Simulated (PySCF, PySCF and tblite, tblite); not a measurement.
# PhCH2CH2F (C8H9F): conformers and averaged spectra, part 2 of 2

PySCF and tblite. Atoms count from 0. The steps go on from the part before.

## 7. Couplings, conformer 1: B3LYP/pcJ-1+6-31G*

What the job is given:

```
{"job": {"xc": "B3LYP", "basis": {"default": "6-31G*", "H": "pcJ-1", "F": "pcJ-1"}, "nuclei": ["H", "F", "P", "Si", "B"], "kind": "j"}, "charge": 0, "multiplicity": 1}
F      3.759481     0.232501     0.252800
C      2.450890    -0.000492     0.601577
C      1.515946     0.419601    -0.530017
C      0.089473     0.159529    -0.135441
C     -0.646323     1.129755     0.532592
C     -1.949539     0.880086     0.924711
C     -2.532284    -0.346512     0.656148
C     -1.806062    -1.320596    -0.007224
C     -0.503110    -1.068694    -0.398764
H      2.258077     0.575059     1.512890
H      2.364911    -1.071277     0.813568
H      1.669935     1.480677    -0.735285
H      1.775288    -0.146692    -1.426531
H     -0.196783     2.090155     0.741099
H     -2.511551     1.644599     1.440761
H     -3.549934    -0.541511     0.960075
H     -2.255709    -2.279169    -0.220637
H      0.058533    -1.830703    -0.920166
```

Output:

```text
coarse grid: 15360 points
cycle   1  E = -410.0996490044  dE =  1.324e+00  |g| = 5.986e-01  |ddm| = 3.933e+00
cycle   2  E = -410.0714221453  dE =  2.823e-02  |g| = 7.721e-01  |ddm| = 1.110e+00
cycle   3  E = -410.1748689568  dE = -1.034e-01  |g| = 9.293e-02  |ddm| = 5.916e-01
cycle   4  E = -410.1762708305  dE = -1.402e-03  |g| = 3.960e-02  |ddm| = 1.076e-01
cycle   5  E = -410.1766010732  dE = -3.302e-04  |g| = 1.336e-02  |ddm| = 4.967e-02
cycle   6  E = -410.1766463878  dE = -4.531e-05  |g| = 4.620e-03  |ddm| = 1.736e-02
cycle   7  E = -410.1766519091  dE = -5.521e-06  |g| = 4.849e-04  |ddm| = 4.362e-03
final grid: 149616 points
cycle   8  E = -410.1224282179  dE = -7.856e-05  |g| = 8.164e-03  |ddm| = 3.334e-02
cycle   9  E = -410.1224207843  dE =  7.434e-06  |g| = 1.055e-02  |ddm| = 1.593e-02
cycle  10  E = -410.1224438655  dE = -2.308e-05  |g| = 1.403e-03  |ddm| = 8.896e-03
cycle  11  E = -410.1224441981  dE = -3.326e-07  |g| = 2.914e-04  |ddm| = 1.243e-03
cycle  12  E = -410.1224442102  dE = -1.216e-08  |g| = 1.655e-04  |ddm| = 3.848e-04
cycle  13  E = -410.1224442178  dE = -7.512e-09  |g| = 3.066e-05  |ddm| = 1.950e-04
cycle  14  E = -410.1224442180  dE = -2.526e-10  |g| = 5.634e-06  |ddm| = 3.676e-05
converged SCF energy = -410.1224442180

Indirect spin-spin couplings (Hz)
  i      j    bonds     total        FC       PSO       DSO        SD
  0 F    9 H    2     53.038    47.766     9.898    -1.194    -3.432
  0 F   10 H    2     53.040    47.769     9.898    -1.194    -3.433
  0 F   11 H    3      6.611     5.399     1.701    -0.105    -0.385
  0 F   12 H    3      6.611     5.400     1.700    -0.105    -0.385
  0 F   13 H    5      0.213     0.134     0.544    -0.370    -0.095
  0 F   14 H    6      0.265     0.341     0.584    -0.681     0.021
  0 F   15 H    7     -0.269    -0.212     0.586    -0.732     0.088
  0 F   16 H    6      0.264     0.341     0.584    -0.681     0.021
  0 F   17 H    5      0.212     0.132     0.544    -0.370    -0.095
  9 H   10 H    2     -9.390    -8.807     1.431    -2.014         -
  9 H   11 H    3      5.495     5.498     0.128    -0.131         -
  9 H   12 H    3     12.519    13.438     1.795    -2.714         -
  9 H   13 H    5      0.456     0.045    -0.931     1.342         -
  9 H   15 H    7     -0.185     0.048     0.398    -0.631         -
  9 H   16 H    6     -0.321    -0.056     0.502    -0.768         -
  9 H   17 H    5     -0.183     0.065     0.573    -0.821         -
 10 H   11 H    3     12.519    13.438     1.795    -2.714         -
 10 H   12 H    3      5.497     5.500     0.128    -0.131         -
 10 H   13 H    5     -0.184     0.065     0.574    -0.823         -
 10 H   14 H    6     -0.322    -0.056     0.503    -0.769         -
 10 H   15 H    7     -0.185     0.048     0.398    -0.631         -
 10 H   17 H    5      0.456     0.044    -0.935     1.347         -
 11 H   12 H    2    -11.725   -11.450     1.604    -1.879         -
 11 H   15 H    6     -0.717    -0.339     0.711    -1.089         -
 11 H   17 H    4     -0.761    -0.335     0.959    -1.386         -
 12 H   13 H    4     -0.762    -0.336     0.958    -1.384         -
 12 H   15 H    6     -0.719    -0.341     0.711    -1.089         -
 13 H   14 H    3      8.606     8.796     0.104    -0.294         -
 13 H   15 H    4      0.371     1.023     1.179    -1.831         -
 13 H   17 H    4      1.100     1.779     1.238    -1.916         -
 14 H   15 H    3      8.460     8.689     0.216    -0.445         -
 14 H   16 H    4      0.483     1.152     1.219    -1.888         -
 15 H   16 H    3      8.462     8.690     0.216    -0.445         -
 15 H   17 H    4      0.372     1.024     1.179    -1.831         -
 16 H   17 H    3      8.606     8.797     0.104    -0.294         -
```

It took 39 s on 1 thread of Arm Neoverse V2, shared host; peak memory 1.1 GiB.

Key values: HOMO -6.78 eV, LUMO -0.12 eV; dipole 2.01 D.

## 8. Couplings, conformer 2: B3LYP/pcJ-1+6-31G*

What the job is given:

```
{"job": {"xc": "B3LYP", "basis": {"default": "6-31G*", "H": "pcJ-1", "F": "pcJ-1"}, "nuclei": ["H", "F", "P", "Si", "B"], "kind": "j"}, "charge": 0, "multiplicity": 1}
F      2.095225     1.408930    -1.474044
C      2.398431     0.265890    -0.776192
C      1.629176     0.222515     0.543538
C      0.157757     0.022848     0.301614
C     -0.676234     1.112392     0.090023
C     -2.021421     0.925787    -0.174703
C     -2.548065    -0.353113    -0.230825
C     -1.722740    -1.445071    -0.023221
C     -0.377358    -1.257291     0.238742
H      3.480449     0.284184    -0.606759
H      2.131198    -0.576948    -1.422024
H      2.031524    -0.598485     1.138990
H      1.801324     1.160341     1.074961
H     -0.266564     2.111104     0.125415
H     -2.660158     1.781282    -0.338244
H     -3.598248    -0.499386    -0.436368
H     -2.127280    -2.445840    -0.066344
H      0.264223    -2.112821     0.399511
```

Output:

```text
coarse grid: 15360 points
cycle   1  E = -410.0962023113  dE =  1.329e+00  |g| = 6.059e-01  |ddm| = 3.944e+00
cycle   2  E = -410.0608447729  dE =  3.536e-02  |g| = 8.006e-01  |ddm| = 1.158e+00
cycle   3  E = -410.1745570570  dE = -1.137e-01  |g| = 9.299e-02  |ddm| = 6.350e-01
cycle   4  E = -410.1759677687  dE = -1.411e-03  |g| = 3.690e-02  |ddm| = 9.769e-02
cycle   5  E = -410.1762481589  dE = -2.804e-04  |g| = 9.985e-03  |ddm| = 4.094e-02
cycle   6  E = -410.1762679345  dE = -1.978e-05  |g| = 5.508e-03  |ddm| = 1.538e-02
cycle   7  E = -410.1762763621  dE = -8.428e-06  |g| = 3.791e-04  |ddm| = 5.435e-03
final grid: 149616 points
cycle   8  E = -410.1214769802  dE = -7.828e-05  |g| = 8.033e-03  |ddm| = 3.105e-02
cycle   9  E = -410.1214704163  dE =  6.564e-06  |g| = 1.026e-02  |ddm| = 1.536e-02
cycle  10  E = -410.1214920858  dE = -2.167e-05  |g| = 1.256e-03  |ddm| = 8.197e-03
cycle  11  E = -410.1214923495  dE = -2.636e-07  |g| = 2.686e-04  |ddm| = 1.107e-03
cycle  12  E = -410.1214923610  dE = -1.155e-08  |g| = 1.072e-04  |ddm| = 2.967e-04
cycle  13  E = -410.1214923638  dE = -2.832e-09  |g| = 3.990e-05  |ddm| = 1.462e-04
cycle  14  E = -410.1214923643  dE = -4.491e-10  |g| = 4.749e-06  |ddm| = 4.416e-05
converged SCF energy = -410.1214923643

Indirect spin-spin couplings (Hz)
  i      j    bonds     total        FC       PSO       DSO        SD
  0 F    9 H    2     53.707    48.592     9.755    -1.177    -3.464
  0 F   10 H    2     53.153    47.703     9.926    -1.053    -3.423
  0 F   11 H    3     41.535    43.447     0.200    -1.939    -0.173
  0 F   12 H    3     18.339    16.646     2.034     0.112    -0.453
  0 F   13 H    5      1.546     1.715    -1.328     1.055     0.104
  0 F   14 H    6     -0.269    -0.052     0.096    -0.312    -0.001
  0 F   15 H    7     -0.165     0.069     0.417    -0.644    -0.008
  0 F   16 H    6     -0.394    -0.220     0.598    -0.737    -0.034
  0 F   17 H    5      0.161     0.103     0.901    -0.739    -0.105
  9 H   10 H    2     -9.019    -8.381     1.536    -2.175         -
  9 H   11 H    3      3.107     3.063     0.013     0.031         -
  9 H   12 H    3      3.188     3.301     0.288    -0.401         -
  9 H   13 H    5     -0.203     0.039     0.730    -0.972         -
  9 H   14 H    6     -0.194     0.109     0.728    -1.032         -
  9 H   15 H    7     -0.436    -0.127     0.668    -0.978         -
  9 H   16 H    6     -0.162     0.110     0.603    -0.874         -
  9 H   17 H    5     -0.200    -0.072     0.332    -0.461         -
 10 H   11 H    3      0.843     0.927     0.371    -0.455         -
 10 H   12 H    3     11.817    12.718     1.803    -2.704         -
 10 H   13 H    5     -0.202     0.033     0.625    -0.860         -
 10 H   14 H    6     -0.275    -0.009     0.510    -0.776         -
 10 H   15 H    7     -0.200     0.036     0.387    -0.623         -
 10 H   17 H    5      0.402     0.030    -0.842     1.214         -
 11 H   12 H    2    -14.055   -13.748     1.693    -1.999         -
 11 H   13 H    4     -0.689    -0.249     0.984    -1.423         -
 11 H   15 H    6     -0.710    -0.329     0.727    -1.108         -
 12 H   15 H    6     -0.672    -0.292     0.719    -1.099         -
 12 H   17 H    4     -0.642    -0.223     0.945    -1.364         -
 13 H   14 H    3      8.673     8.849     0.061    -0.237         -
 13 H   15 H    4      0.409     1.055     1.155    -1.802         -
 13 H   17 H    4      1.077     1.752     1.224    -1.899         -
 14 H   15 H    3      8.442     8.670     0.206    -0.433         -
 14 H   16 H    4      0.486     1.154     1.212    -1.880         -
 15 H   16 H    3      8.457     8.685     0.209    -0.437         -
 15 H   17 H    4      0.370     1.022     1.175    -1.826         -
 16 H   17 H    3      8.589     8.780     0.096    -0.288         -
```

It took 39 s on 1 thread of Arm Neoverse V2, shared host; peak memory 1.1 GiB.

In short: HOMO -6.61 eV, LUMO 0.01 eV; dipole 1.67 D.

## 9. Boltzmann average: properties at wB97X-D/pcSseg-1 in benzene

What the job is given:

```
{"job": {"study": "conf", "smiles": "FCCc1ccccc1", "search": {"seed": 3267, "n_embed": 90, "ff_keep": 18, "window": 3.0, "nmax": 7, "temps": [200, 250, 298.15, 350, 400], "t_ref": 298.15, "order": 0.002}, "level": {"nmr": {"xc": "wB97X-D", "basis": "pcSseg-1", "solvent": "benzene"}, "sp": {"xc": "PBE0", "basis": "def2-SVP", "solvent": "benzene"}, "j": {"xc": "B3LYP", "basis": {"default": "6-31G*", "H": "pcJ-1", "F": "pcJ-1"}, "nuclei": ["H", "F", "P", "Si", "B"]}}, "kind": "conf"}, "charge": 0, "multiplicity": 1}
F      2.095225     1.408930    -1.474044
C      2.398431     0.265890    -0.776192
C      1.629176     0.222515     0.543538
C      0.157757     0.022848     0.301614
C     -0.676234     1.112392     0.090023
C     -2.021421     0.925787    -0.174703
C     -2.548065    -0.353113    -0.230825
C     -1.722740    -1.445071    -0.023221
C     -0.377358    -1.257291     0.238742
H      3.480449     0.284184    -0.606759
H      2.131198    -0.576948    -1.422024
H      2.031524    -0.598485     1.138990
H      1.801324     1.160341     1.074961
H     -0.266564     2.111104     0.125415
H     -2.660158     1.781282    -0.338244
H     -3.598248    -0.499386    -0.436368
H     -2.127280    -2.445840    -0.066344
H      0.264223    -2.112821     0.399511
```

Output:

```text
conformer  sym    E(xTB)   E(DFT)   G(298.15 K)  weight  dipole/D
    1     Cs      0.000    0.000    0.295   0.3780    1.776
    2     C1      0.349    0.031    0.000   0.6220    1.763

mean shielding (ppm) by class
class atoms           200 K      250 K   298.15 K      350 K      400 K
  0 F  0            419.098    419.157    419.198    419.234    419.264
  1 C  1             97.473     97.472     97.472     97.472     97.472
  2 C  2            145.003    144.999    144.996    144.994    144.992
  3 C  3             41.332     41.308     41.292     41.278     41.266
  4 C  4,8           50.941     50.943     50.944     50.944     50.945
  5 C  5,7           51.479     51.481     51.482     51.483     51.484
  6 C  6             53.806     53.808      53.81     53.811     53.813
  7 H  9,10          27.041     27.041      27.04      27.04     27.039
  8 H  11,12         28.818     28.819      28.82     28.821     28.821
  9 H  13,17         24.169     24.169     24.169     24.169     24.169
 10 H  14,16         24.086     24.086     24.086     24.086     24.086
 11 H  15            24.178     24.178     24.178     24.178     24.178
```

The search (ETKDG and KDG, MMFF94s, GFN2-xTB) embedded 90 structures, kept 2 distinct ones after the force field and 2 after xTB; 2 were carried on (window 3.0 kcal/mol at the search's own energies). Energies: PBE0/def2-SVP in benzene with D3(BJ).

Conformer by conformer (298 K):

| no. | group | mirror pair | ΔE xTB | ΔE DFT | ΔG | weight (%) | μ (D) | F0–C1–C2–C3 (°) | C1–C2–C3–C4 (°) | A, B, C (GHz) |
| --- | --- | --- | --- | --- | --- | --- | --- | --- | --- | --- |
| 1 | Cs | no | 0.00 | 0.00 | 0.29 | 37.8 | 1.78 | -180 | 89 | 4.48, 0.84, 0.76 |
| 2 | C1 | yes | 0.35 | 0.03 | 0.00 | 62.2 | 1.76 | 69 | -88 | 3.46, 1.07, 0.92 |

Energies in kcal/mol. ΔG holds xTB vibrations and rotation, symmetry numbers and mirror pairs.

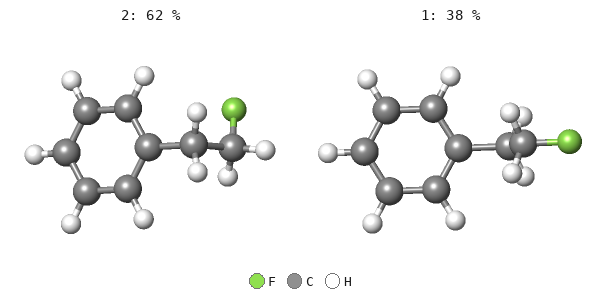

The conformers with their weights.

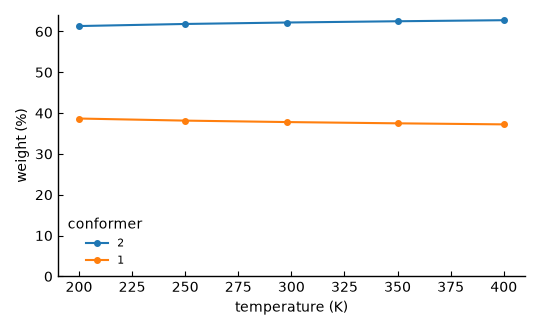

Weights against temperature.

How the weights hang on the way they are made:

| scheme | 2 | 1 | mean μ (D) |
| --- | --- | --- | --- |
| DFT free energy | 62 | 38 | 1.77 |
| DFT energy, symmetry counted | 65 | 35 | 1.77 |
| DFT energy alone | 49 | 51 | 1.77 |
| xTB energy, symmetry counted | 53 | 47 | 1.77 |
| xTB free energy | 49 | 51 | 1.77 |
| lowest conformer only | 100 | 0 | 1.76 |
| equal weights | 50 | 50 | 1.77 |

Shifts against references run at the same level ($^{1}$H TMS 31.82, $^{13}$C TMS 187.5 ppm of shielding), by class of atoms, at 298 K:

| atoms | environment | no. 2 | no. 1 | average |
| --- | --- | --- | --- | --- |
| C3 | substituted aromatic carbon | 147.9 | 143.3 | 146.2 |
| C4, C8 | aromatic CH | 136.4 | 136.7 | 136.5 |
| C5, C7 | aromatic CH | 135.9 | 136.2 | 136.0 |
| C6 | aromatic CH | 133.5 | 133.9 | 133.7 |
| C1 | sp3 CH2 bonded to F | 90.0 | 90.0 | 90.0 |
| C2 | sp3 CH2 on an aromatic ring | 42.8 | 42.0 | 42.5 |
| H14, H16 | hydrogen on an aromatic CH | 7.73 | 7.74 | 7.73 |
| H13, H17 | hydrogen on an aromatic CH | 7.65 | 7.66 | 7.65 |
| H15 | hydrogen on an aromatic CH | 7.64 | 7.64 | 7.64 |
| H9, H10 | hydrogen on an sp3 CH2 bonded to F | 4.83 | 4.70 | 4.78 |
| H11, H12 | hydrogen on an sp3 CH2 on an aromatic ring | 2.90 | 3.16 | 3.00 |
| F0 | fluorine on an sp3 carbon | 423.6 (σ) | 412.0 (σ) | 419.2 (σ) |

Couplings (Hz, B3LYP/pcJ-1+6-31G*; one pair named for each class), from conformers that hold 100 % of the weight:

| pair | bonds | no. 2 | no. 1 | average |
| --- | --- | --- | --- | --- |
| F0–H9 | 2 | 53.4 | 53.0 | 53.3 |
| H11–H12 | 2 | -14.1 | -11.7 | -13.2 |
| H9–H10 | 2 | -9.0 | -9.4 | -9.2 |
| F0–H11 | 3 | 29.9 | 6.6 | 21.1 |
| H13–H14 | 3 | 8.6 | 8.6 | 8.6 |
| H14–H15 | 3 | 8.4 | 8.5 | 8.4 |
| H9–H11 | 3 | 7.5 | 5.5 | 6.7 |
| H9–H12 | 3 | 2.0 | 12.5 | 6.0 |
| H13–H17 | 4 | 1.1 | 1.1 | 1.1 |

Effective distances for nuclear Overhauser effects, ⟨r⁻⁶⟩^(−1/6) over all pairs of two classes (Å): H14···H15 2.47; H9···H11 2.62; H11···H13 2.72; H13···H14 2.75; H9···H13 3.43.

## 10. Outcome

The summary covers parts 1 to 2.

```
                                              quantity                                                value
                                            conformers  2; the first in weight is no. 2 (C1), 62 % at 298 K
                               root-mean-square dipole                                               1.77 D
averaged $^{13}$C shifts (wB97X-D/pcSseg-1 in benzene)           146.2, 136.5, 136.0, 133.7, 90.0, 42.5 ppm
 averaged $^{1}$H shifts (wB97X-D/pcSseg-1 in benzene)                     7.73, 7.65, 7.64, 4.78, 3.00 ppm
```

**Reading.** Conformer 2 leads with 62 % at 298 K, and its share goes from 61 % at 200 K to 63 % at 400 K. Among conformers over 5 %, C3 differs by 4.6 ppm, while the average moves by 0.1 ppm from 200 to 400 K. Among vicinal couplings, F0–H11 differs most between the conformers listed (29.9 for no. 2, 6.6 for no. 1; average 21.1 Hz).
